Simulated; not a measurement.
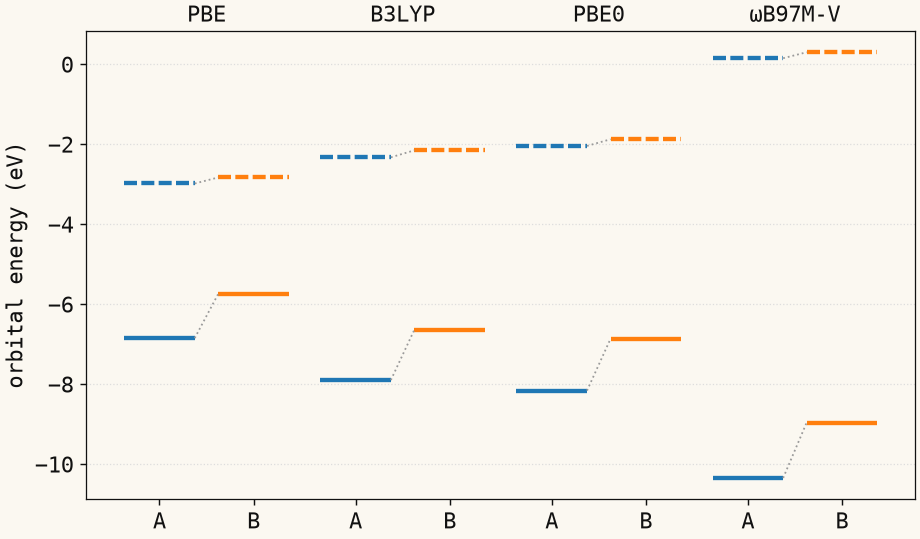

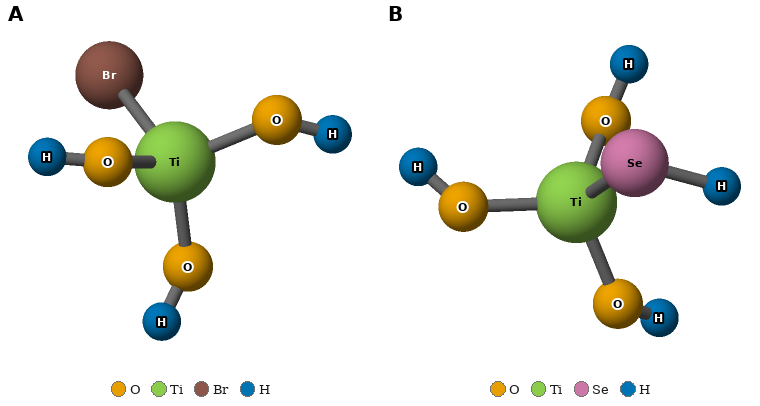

One change: A, TiH₃O₃Br (SMILES [OH][Ti]([OH])([OH])[Br]), becomes B, TiH₄SeO₃ (SMILES [OH][Ti]([OH])([OH])[SeH]). Br on Ti is replaced by SeH. HOMO (solid) and LUMO (dashed) computed in def2-TZVPP at PBE0-D4/def2-TZVP geometries, both minima by their frequencies, gas phase. Empty levels above zero depend strongly on the basis.

What does the change do to HOMO and LUMO?

Answer. PBE: the HOMO rises by 1.11 eV, the LUMO rises by 0.15 eV, and the separation goes from 3.87 to 2.91 eV. B3LYP: the HOMO rises by 1.26 eV, the LUMO rises by 0.18 eV, and the separation goes from 5.57 to 4.48 eV. PBE0: the HOMO rises by 1.30 eV, the LUMO rises by 0.17 eV, and the separation goes from 6.12 to 4.99 eV. ωB97M-V: the HOMO rises by 1.39 eV, the LUMO rises by 0.15 eV, and the separation goes from 10.50 to 9.26 eV.

Do the functionals agree on the effect?

Answer. They agree on the direction for both levels; the HOMO shift lies between 1.11 and 1.39 eV and the LUMO shift between 0.15 and 0.18 eV, while the separations themselves differ by up to 6.6 eV between functionals.
